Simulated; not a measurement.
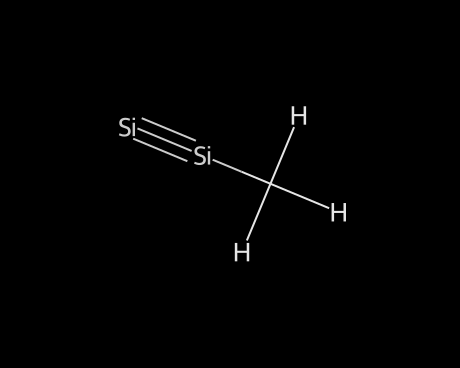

Charge 0, doublet. The computed structure is the end point of a PBE0-D4/def2-TZVP optimisation. No frequency run is at hand to confirm it as a minimum. Method: UKS PBE0-D4/def2-TZVPP.

### Estimate the ⟨S²⟩ of the determinant.

0.757.

### Estimate the HOMO energy (Kohn–Sham orbital).

−5.43 eV.

Run time: the PBE0-D4/def2-TZVPP run behind this (6 atoms in its input) needed 23 s of wall time on 2 threads of Arm Neoverse N1. The host was shared, so the time is rough. The program was a development build.
